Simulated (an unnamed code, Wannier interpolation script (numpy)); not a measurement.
## Spin Hall response of honeycomb sheet of HgTe

Wanted: a Wannier model of honeycomb sheet of HgTe with spin–orbit coupling and its spin Hall conductivity.

Calculated with the unnamed code; PBE, plane waves, spinors with spin–orbit coupling; Wannier interpolation.

### 1. Starting point

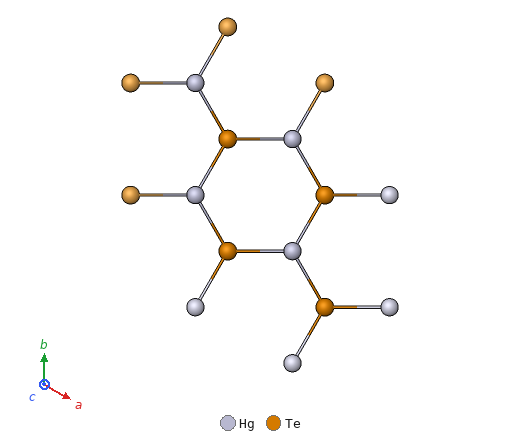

The starting structure, seen from above (mercury light grey, tellurium orange). 2×2×1 cells are drawn. Some periodic images of atoms are drawn too.

The cell holds 2 atoms: 1 Hg and 1 Te. Its edges and angles: a = 4.560 Å, b = 4.560 Å, c = 13.600 Å, α = 90.0°, β = 90.0°, γ = 120.0°. own sheet built from covalent radii, 13 A of vacuum; start for a relaxation. Vacuum lies along c.

Structure file:

```cif
data_structure
_symmetry_space_group_name_H-M 'P 1'
_symmetry_Int_Tables_number 1
_cell_length_a 4.5596
_cell_length_b 4.5596
_cell_length_c 13.6000
_cell_angle_alpha 90.000
_cell_angle_beta 90.000
_cell_angle_gamma 120.000
_cell_volume 244.86
loop_
_atom_site_label
_atom_site_type_symbol
_atom_site_fract_x
_atom_site_fract_y
_atom_site_fract_z
_atom_site_occupancy
Hg1 Hg 0.33333 0.66667 0.52206 1
Te2 Te 0.66667 0.33333 0.47794 1
```

 

### 2. Coarse relaxation

The built sheet is only a guess, so atoms and in-plane cell are relaxed first, cheaply: no spin–orbit coupling and a coarse mesh. The height of the cell is held.

The input, input.yaml:

```yaml
crystal:
  lattice:
    - [4.559605, 0.0, 0.0]
    - [-2.279803, 3.948734, 0.0]
    - [0.0, 0.0, 13.6]
  atoms:
    - { symbol: Hg, position: [0.33333333, 0.66666667, 0.52205882] }
    - { symbol: Te, position: [0.66666667, 0.33333333, 0.47794118] }
kpoints:
  mp_grid: { grid: [4, 4, 1] }
scf:
  occupations: { method: fermi_dirac, width: 0.05 }
  max_iter: 100
hamiltonian:
  xc: pbe
relax:
  adjacent_minimum: "off"
  f_tol: 0.05
  max_steps: 40
  cell: { fix: [c, alpha, beta] }
```

On the command line:

```
$ dft run input.yaml --threads 4 --pin off --max-ram 10240MiB --backend cpu --events-out ev --progress --plain --runs-dir out
```

Numbers of over 12 decimals in the logs are rounded to 6 here.

The program printed:

```text
Engine: dft, x86_64-unknown-linux-gnu
Pseudopotentials: kind: paw
Pseudopotential: Hg, paw, valence charge 20, recommended cutoff 420 eV (normal), Hg.paw
Pseudopotential: Te, paw, valence charge 16, recommended cutoff 420 eV (normal), Te.paw
Functional definition: PBE
  parameter kappa = 0.804
  parameter beta = 0.066725
  exchange = pbe_x(kappa = kappa, mu = beta*pi^2/3)
[...]
--- Relaxed structure (3 steps of the walk, 3 accepted, 1 SCFs on fresh bases) ---
  F+E_penalty+E_count = -20793.34324381 eV   max|allowed force component| = 3.597e-2 eV/Å   (the final SCF, on the basis selected at the relaxed cell)
  cell:  # Å, volume = 263.7485 Å³
    - [4.732169, 2.9960039217129246e-7, 0]
    - [-2.366085, 4.098178, 0]
    - [0, 0, 13.6]
  atoms:
    - { symbol: Hg, position: [0.333333, 0.666667, 0.522014] }
    - { symbol: Te, position: [0.666667, 0.333333, 0.477986] }
[key lines of the parts left out:]
SCF converged after 7 iterations
Free energy (F): -20793.343244 eV
Fermi energy:    -1.651788 eV
P = ⅓ Tr σ = -0.0086 GPa (-0.086 kbar)
```

Run time: 2.1 s. Hardware: 4 threads of Intel Xeon Platinum 8488C (Sapphire Rapids), shared host; peak memory 0.54 GiB.

Relaxation path:

```tsv
step	energy less that of the first step (eV)	largest force component (eV/Å)	pressure (GPa)	volume (Å³)
1	0.0000	0.2542	1.09	244.86
2	-0.0715	0.2003	-0.11	262.27
3	-0.0836	0.0360	-0.01	263.75
4*	-0.0845	0.0360	-0.01	263.75
```

Relaxation steps marked * repeat the geometry before them on a plane-wave basis chosen anew for their cell, so energy and pressure can jump there.

The run keeps the 6 symmetry operations that it works with, so distortions that break them were not tested.

```tsv
cell as run	before	after	change
a (Å)	4.560	4.732	+3.8 %
b (Å)	4.560	4.732	+3.8 %
```

Final coordinates:

```cif
data_structure
_symmetry_space_group_name_H-M 'P 1'
_symmetry_Int_Tables_number 1
_cell_length_a 4.7322
_cell_length_b 4.7322
_cell_length_c 13.6000
_cell_angle_alpha 90.000
_cell_angle_beta 90.000
_cell_angle_gamma 120.000
_cell_volume 263.75
loop_
_atom_site_label
_atom_site_type_symbol
_atom_site_fract_x
_atom_site_fract_y
_atom_site_fract_z
_atom_site_occupancy
Hg1 Hg 0.33333 0.66667 0.52201 1
Te2 Te 0.66667 0.33333 0.47799 1
```

### 3. Relaxation

A finer mesh and a tighter force limit carry the relaxation on; a new start also renews the basis for the changed cell.

The input, input.yaml:

```yaml
crystal:
  lattice:
    - [4.7321688775, 2.996e-07, 0.0]
    - [-2.3660846982, 4.0981783131, 0.0]
    - [0.0, 0.0, 13.6]
  atoms:
    - { symbol: Hg, position: [0.3333333333, 0.6666666667, 0.522014177] }
    - { symbol: Te, position: [0.6666666667, 0.3333333333, 0.477985823] }
kpoints:
  mp_grid: { grid: [6, 6, 1] }
scf:
  occupations: { method: fermi_dirac, width: 0.05 }
  max_iter: 100
hamiltonian:
  xc: pbe
relax:
  adjacent_minimum: "off"
  f_tol: 0.01
  max_steps: 60
  cell: { fix: [c, alpha, beta] }
```

The program printed:

```text
[...]
Crystal: 2 atoms, lattice volume = 263.749 Å³
Basis set: ecut = 420 eV, 5103 PW (Γ), exchange–correlation on 64×64×192 points (8 copies of the dense FFT grid, shifted against one another)
Bands: 22, of which v1, the nominal top of the filled ones, is band 18 counted from 1 (17 counted from 0)
Symmetry: 6 space group operations
[...]
k-points: 7 of 36 (time reversal used)
[...]
-0.000000       0.018151       0.000000
       -0.000000       0.000000      -0.000731
  P = ⅓ Tr σ = 0.0119 GPa (0.119 kbar)
--- Relaxed structure (3 steps of the walk, 3 accepted, 1 SCFs on fresh bases) ---
[...]
cell:  # Å, volume = 264.3000 Å³
    - [4.737114, 2.999065913635145e-7, 0]
    - [-2.368557, 4.102461, 0]
    - [0, 0, 13.6]
  atoms:
    - { symbol: Hg, position: [0.333333, 0.666667, 0.518918] }
    - { symbol: Te, position: [0.666667, 0.333333, 0.481082] }
[key lines of the parts left out:]
SCF converged after 5 iterations
Free energy (F): -20793.406485 eV
Fermi energy:    -1.783881 eV
```

It took 3 s on 4 threads; peak memory 0.56 GiB; 9.9 s of CPU time.

The steps of the relaxation:

```tsv
step	energy less that of the first step (eV)	largest force component (eV/Å)	pressure (GPa)	volume (Å³)
1	0.0000	0.0887	-0.08	263.75
2	-0.0032	0.0054	0.04	263.72
3	-0.0033	0.0003	0.01	264.30
4*	-0.0033	0.0003	0.01	264.30
```

Relaxation steps marked * repeat the geometry before them on a plane-wave basis chosen anew for their cell, so energy and pressure can jump there.

The run keeps the 6 symmetry operations that it works with, so distortions that break them were not tested.

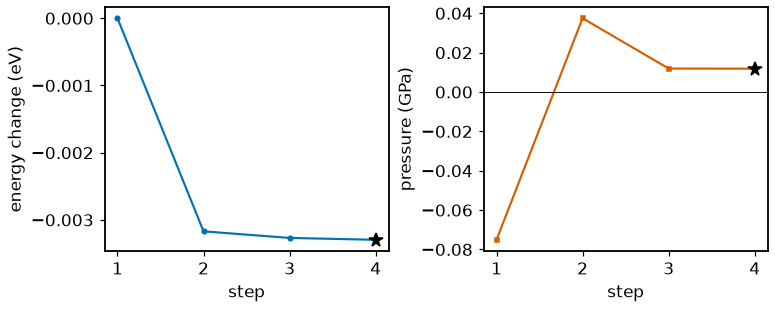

Energy and pressure along the relaxation. Stars mark steps on a basis chosen anew.

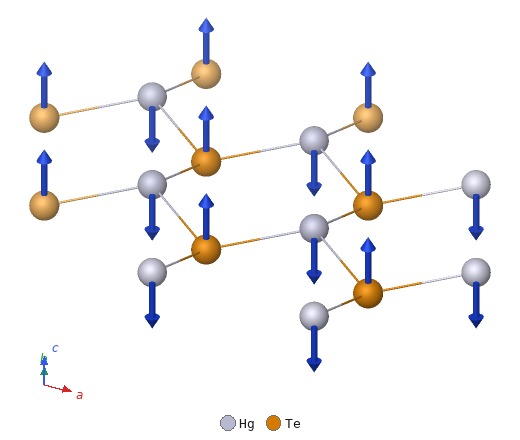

Displacements in the relaxation, exaggerated, measured against the changing cell; the longest in the cell stands for 0.04 Å. 2×2×1 cells are drawn. Some periodic images of atoms are drawn too.

```tsv
cell as run	before	after	change
a (Å)	4.732	4.737	+0.1 %
b (Å)	4.732	4.737	+0.1 %
```

The atoms that moved most (Å, along periodic axes as changes of fractional coordinates times the final cell, across vacuum about the mean position):

```tsv
atom	dx	dy	dz	length
Hg1	0.000	0.000	-0.042	0.042
Te2	0.000	0.000	0.042	0.042
```

Final coordinates:

```xyz
2
Lattice="4.7371 0.0000 0.0000 -2.3686 4.1025 0.0000 0.0000 0.0000 13.6000" Properties=species:S:1:pos:R:3
Hg    0.0000    2.7350    7.0573
Te    2.3686    1.3675    6.5427
```

### 4. Self-consistent run

Without spin–orbit coupling the spin Hall conductivity of a non-magnetic crystal vanishes, so the run uses two-component states. It also sets the energy scale for the windows of the Wannier step. A path through the zone is solved too, as a test for the model.

The input, input.yaml:

```yaml
crystal:
  lattice:
    - [4.7371138177, 2.999e-07, 0.0]
    - [-2.3685571686, 4.1024607568, 0.0]
    - [0.0, 0.0, 13.6]
  atoms:
    - { symbol: Hg, position: [0.3333333333, 0.6666666667, 0.5189177652] }
    - { symbol: Te, position: [0.6666666667, 0.3333333333, 0.4810822348] }
kpoints:
  mp_grid: { grid: [5, 5, 1] }
  band_path:
    path:
      - [0.0, 0.0, 0.0]
      - [0.5, 0.0, 0.0]
      - [0.3333333333, 0.3333333333, 0.0]
      - [0.0, 0.0, 0.0]
    npoints: 15
scf:
  occupations: { method: fermi_dirac, width: 0.05 }
  n_extra_bands: 4
  max_iter: 120
hamiltonian:
  xc: pbe
magnetization:
  noncollinear: true
  spin_orbit: true
output:
  write_bands: true
  eigenvalues: true
checkpoint:
  write: ck
basis:
  ecutrho_ratio: 9
```

The program printed:

```text
[...]
non-collinear run that drives no moment, with spin-orbit: no starting moment large enough to seed its density (crystal.atoms[].spin), no starting occupations that ask for one, no magnetisation constraint and no magnetic field, so the semilocal B_xc is pinned to zero
Crystal: 2 atoms, lattice volume = 264.300 Å³
Basis set: ecut = 420 eV, 5103 PW (Γ)
Bands: 40, of which v1, the nominal top of the filled ones, is band 36 counted from 1 (35 counted from 0)
Symmetry: 6 space group operations + 6 with time reversal
[...]
k-points: 5 of 25 (time reversal used)
Projection manifold: j_resolved (fully-relativistic pseudo-atomic orbitals)
[...]
SCF iter   1: F=—  HF=-20837.056231 eV  |F-HF|=—  |Δ(HF+E_count)|=         —  Δρ=1.36e-2  dr2=1.02e0  dr2_m=0.00e0 (ungated)  ethr=2.89e-3  |M|=0.00e0 ∫|m|=0.00e0 μB  |m|>n=0.0e0 m-floor=0.0e0 τ_xc=0.0e0  β_m=1.00  ⟨swp⟩=1.0  Hψ=1399  notcnv=0
[...]
spin=Noncollinear: LDOS preconditioning applied to the charge; magnetization (m_x, m_y, m_z) channels mix plain (no charge-response kernel on spin).
SCF iter   2: F=—  HF=-20836.870376 eV  |F-HF|=—  |Δ(HF+E_count)|=   1.86e-1  Δρ=8.56e-3  dr2=4.04e-1  dr2_m=0.00e0 (ungated)  ethr=2.83e-3  |M|=0.00e0 ∫|m|=0.00e0 μB  |m|>n=0.0e0 m-floor=0.0e0 τ_xc=0.0e0  β_m=0.86  ⟨swp⟩=4.0  Hψ=390  notcnv=0
[...]
SCF iter   8: F=-20836.770849 eV  HF=-20836.770849 eV  |F-HF|=5.33e-9  |Δ(HF+E_count)|=   1.58e-8  Δρ=1.87e-6  dr2=1.04e-8  dr2_m=0.00e0 (ungated)  ethr=2.78e-10  |M|=0.00e0 ∫|m|=0.00e0 μB  |m|>n=0.0e0 m-floor=0.0e0 τ_xc=0.0e0  ⟨swp⟩=6.8  Hψ=593  notcnv=0
SCF 1 converged in 8 iterations: F = -20836.770849 eV  dr2 = 1.04e-8
[...]
NSCF: frozen V_eff on 46 k-points
SCF converged after 8 iterations
Magnetization: |M| = 0.0000 μB,  M = (+0.0000, +0.0000, +0.0000) μB
Absolute magnetization: 0.0000 μB (∫|m|)
  site 0: m = (+0.0000, +0.0000, +0.0000) μB, |m| = 0.0000 μB  (R = 1.15 Å)
  site 1: m = (+0.0000, +0.0000, +0.0000) μB, |m| = 0.0000 μB  (R = 1.15 Å)
Free energy (F): -20836.770849 eV
[...]
Internal energy: -20836.766875 eV  (E = F + TS)
E sigma→0 (E₀):  -20836.768862 eV
Entropy (-TS):   -0.003974 eV (-1.987 meV/atom)
Fermi energy:    -1.685518 eV
[...]
--- Band table (eV; the first three rows and the last of 5) ---
  k-point 0: bands = [... 32 lower, -2.1570, -2.1570, -1.7558, -1.7558, -1.6153, -1.6153, 2.1822, 2.1822]
  k-point 1: bands = [... 32 lower, -3.0867, -2.8723, -2.3862, -2.3582, -0.2678, -0.0598, 2.1436, 2.2318]
  k-point 2: bands = [... 32 lower, -3.1493, -3.1162, -2.5581, -2.5200, 0.0004, 0.0904, 1.6941, 1.7210]
  k-point 4: bands = [... 32 lower, -3.9808, -3.8991, -2.3752, -2.2604, 0.4175, 0.6844, 2.1316, 2.3605]
```

It took 12 s on 4 threads; peak memory 1.5 GiB; 45 s of CPU time.

This step gave:

```
Fermi energy                      : -1.686 eV
gap, the smaller of mesh and path : 0.14 eV
```

The run, held to time reversal, converged; its Fermi energy lies at -1.69 eV on this program's zero.

### 5. Topological invariants

The run restarts from the converged density, follows the filled states over planes of the zone, and reads parities where the symmetry of the state allows it.

input.yaml, the sections that differ from step 4:

```yaml
kpoints:
  mp_grid: { grid: [5, 5, 1] }
checkpoint:
  read: ck
output:
  topological_invariants: true
# crystal, scf, hamiltonian, magnetization, basis: as in step 4
```

The program printed:

```text
[...]
Crystal: 2 atoms, lattice volume = 264.300 Å³
Basis set: ecut = 420 eV, 5103 PW (Γ)
Bands: 40, of which v1, the nominal top of the filled ones, is band 36 counted from 1 (35 counted from 0)
Symmetry: 6 space group operations + 6 with time reversal
[...]
k-points: 5 of 25 (time reversal used)
[...]
--- Topological invariants of the lowest 36 bands, as many as the electrons (of this functional, at the state reached) ---
  two sampled axes: the sheet's index is ν = 1
  bands 36 and 37 are separated throughout the plane, as estimated from the states at the SCF's k-points
  smallest direct gap kept (no minimum is searched for): 0.1388 eV, known to 9.3e-4 eV, at k = (0.0063, 0.9938, 0.0000) in reciprocal vectors
  plane       ν
  k3 = 0      1
[key lines of the parts left out:]
Converged-ψ floor refinement (derivative, response, wavefunction or occupation consumer): ⟨swp⟩=6.6  Hψ=1364  notcnv=0
SCF converged after 3 iterations
Magnetization: |M| = 0.0000 μB,  M = (+0.0000, +0.0000, +0.0000) μB
Free energy (F): -20836.770849 eV
Fermi energy:    -1.685524 eV
```

Wall time 9.7 s (4 threads); peak memory 1.3 GiB.

Planes of the zone:

```tsv
normal	place	result
b3	centre	ν = 1
```

The Z₂ index is 1: the filled bands are those of a quantum spin Hall system, with protected edge states across the direct gap.

### 6. The Wannier set

Hall sums need up to millions of k-points, far too many to solve directly. Wannier functions carry the Hamiltonian from a coarse mesh to any point. States in the frozen window are kept exactly on the mesh, and the wide outer window gives the s and p orbitals states to project on.

Trial orbitals: Hg 6s, Hg 5d, Te 5s and Te 5p (20 spinor functions). The windows are counted from the Fermi energy of the run before: outer to 10.0 eV above it, frozen to -0.3 eV.

input.yaml: that of step 5 with these lines changed.

```diff
@@ -24,2 +24,10 @@
 output:
-  topological_invariants: true
+  wannier:
+    kmesh: [4, 4, 1]
+    projections:
+      - { species: Hg, l: s, shell: 6 }
+      - { species: Hg, l: d, shell: 5 }
+      - { species: Te, l: s, shell: 5 }
+      - { species: Te, l: p, shell: 5 }
+    seedname: w
+    disentanglement: { window: [-12.83, 8.31], frozen_window: [-12.83, -1.97] }
```

The program printed:

```text
[...]
Crystal: 2 atoms, lattice volume = 264.300 Å³
Basis set: ecut = 420 eV, 5103 PW (Γ)
Bands: 40, of which v1, the nominal top of the filled ones, is band 36 counted from 1 (35 counted from 0)
Symmetry: 6 space group operations + 6 with time reversal
[...]
k-points: 5 of 25 (time reversal used)
Projection manifold: j_resolved (fully-relativistic pseudo-atomic orbitals)
[...]
SCF iter   3: F=-20836.770849 eV  HF=-20836.770849 eV  |F-HF|=1.18e-9  |Δ(HF+E_count)|=   4.29e-9  Δρ=4.06e-7  dr2=1.44e-9  dr2_m=0.00e0 (ungated)  ethr=2.86e-11  |M|=0.00e0 ∫|m|=0.00e0 μB  |m|>n=0.0e0 m-floor=0.0e0 τ_xc=0.0e0  ⟨swp⟩=1.0  Hψ=562  notcnv=0
SCF 1 converged in 3 iterations: F = -20836.770849 eV  dr2 = 1.44e-9
[...]
WARN: eigensolver did not converge (k=0): 3 band(s) unlocked after 20 sweeps at ethr=1.60e-12 eV (storage-precision floor; scheduled 1.00e-12 eV) (lowest unlocked band 38, counted from 0; max residual 9.19e-4 eV among the unlocked bands, 9.19e-4 eV over every band; other slots of this pass that fall short are told together in one closing line; warning suppressed until the next SCF loop or pass starts)
WARN: eigensolver did not converge in 4 slots of this pass, the one above among them; of largest residual over every band (k=0): 3 band(s) unlocked (lowest unlocked band 38, counted from 0; max residual 9.19e-4 eV among the unlocked bands, 9.19e-4 eV over every band); of lowest unlocked band (k=0): band 38
the Wannier pass solved 6 of the 16 points of its mesh, and has the states at the others by symmetry: states obtained by the crystal's operations at points that were solved too leave a residual of 3.21e-13 eV (read by the count's bands and the next), within 6.67e-6 eV
[...]
SCF converged after 3 iterations
Magnetization: |M| = 0.0000 μB,  M = (+0.0000, +0.0000, +0.0000) μB
Absolute magnetization: 0.0000 μB (∫|m|)
  site 0: m = (+0.0000, +0.0000, +0.0000) μB, |m| = 0.0000 μB  (R = 1.15 Å)
  site 1: m = (+0.0000, +0.0000, +0.0000) μB, |m| = 0.0000 μB  (R = 1.15 Å)
Free energy (F): -20836.770849 eV
[...]
Internal energy: -20836.766875 eV  (E = F + TS)
E sigma→0 (E₀):  -20836.768862 eV
Entropy (-TS):   -0.003975 eV (-1.987 meV/atom)
Fermi energy:    -1.685524 eV
[...]
--- Band table (eV; the first three rows and the last of 5) ---
  k-point 0: bands = [... 32 lower, -2.1570, -2.1570, -1.7558, -1.7558, -1.6153, -1.6153, 2.1822, 2.1822]
  k-point 1: bands = [... 32 lower, -3.0867, -2.8723, -2.3862, -2.3582, -0.2678, -0.0598, 2.1436, 2.2317]
  k-point 2: bands = [... 32 lower, -3.1493, -3.1162, -2.5581, -2.5200, 0.0004, 0.0904, 1.6941, 1.7210]
  k-point 4: bands = [... 32 lower, -3.9808, -3.8992, -2.3752, -2.2604, 0.4175, 0.6844, 2.1316, 2.3605]
```

It took 15 s on 4 threads; peak memory 1.3 GiB.

The run warns that some states missed the solver's threshold; the test on the path below shows whether that reached the model.

The run wrote the overlaps, projections and energies for the next step.

[end of part 1 of 2]

[Logs and program files are shortened in this print: banners, set-up blocks, solver, clock and traceback lines can be left out without a mark of their own.]

[Logs are printed without paths, hosts, clocks, repeated set-up lines and the standing remarks that a program may print on its own settings, such as how far it seeks lower states.]

[Hosts, paths, dates, database ids (printed as entryN), source tags and the programs' standing remarks are cut or masked in the printed files.]

[Where a cell is said to come from a database of computed structures, the database is the Materials Project.]

[Lattice constants of own cells that a recipe calls measured were typed without a cited source.]
